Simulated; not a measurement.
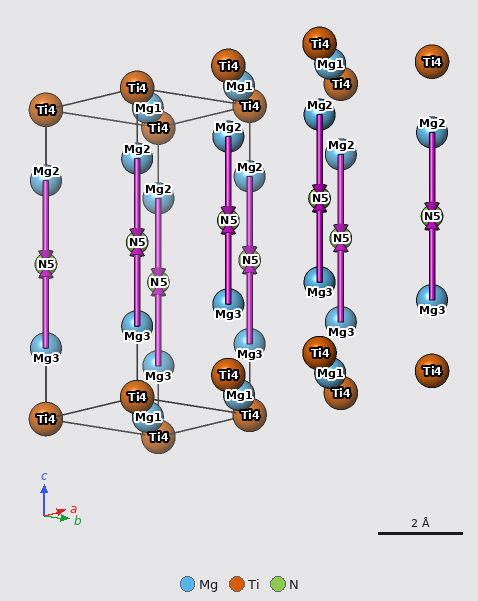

A relaxation of a crystal of Mg₃TiN (a generated structure, set up in P4/mmm) (coarse preliminary run). The starting structure is drawn; purple arrows show the displacements (the part carried along by the change of the cell is left out), magnified 3 times.

Style: ball-and-stick. Shown: the cell of the calculation, repeated 3 × 1 × 1 with one cell outlined, from a free direction.

Computed with DFT PBE, scalar-relativistic, plane waves, PAW. Settings: plane-wave cutoff 420 eV; k-point mesh 6 × 6 × 2; occupations gaussian; smearing width 0.1 eV; collinear spin; cell and atoms relaxed; force threshold 0.04 eV/Å; at most 70 steps.

**Atoms of which element are displaced furthest, and by how much?**

Magnesium: up to 0.69 Å, against 0.00 Å for nitrogen.

**What happened in the run?**

The largest moves relative to the cell, 0.69 Å, are those of Mg2 and Mg3. Mg3 goes along +c. N and Ti stay in place. The volume changes by +54.0 %, with a = b 3.486 → 3.851 Å (+10.5 %), c 7.590 → 9.576 Å (+26.2 %). Near-neighbour distances that change, for instance: Mg2–Ti4 1.738 → 2.878 Å, Mg1–Ti4 2.465 → 2.723 Å, Mg2–N5 2.057 → 1.910 Å. The space group stays P4/mmm (No. 123). The energy falls by 2051 meV per atom in 11 accepted moves (14 points after the start). The largest force component goes from 14 to 0.00022 eV/Å. Pressure: 28.27 GPa at the start and 0.00 GPa at the end. At 3 points the geometry stayed and the basis and grid were re-selected for the new cell (energy shift of 46.2 meV per atom at most each time). The run may lie on a higher electronic state than the lowest, so the end point isn't shown to be the ground-state structure.

Limits of the set-up: the k-point mesh is coarse for a cell with partly filled bands.

Time and hardware: the PBE cell relaxation behind this (5 atoms in its input) took 2 min on one thread of Intel Xeon 6975P-C (Granite Rapids), with a peak memory of 0.53 GiB. Command: `dft run input.yaml --threads 1 --pin off --max-ram 2560MiB --backend cpu --events-out ev --progress --plain --runs-dir out`. The host was shared, and the program was a development build.
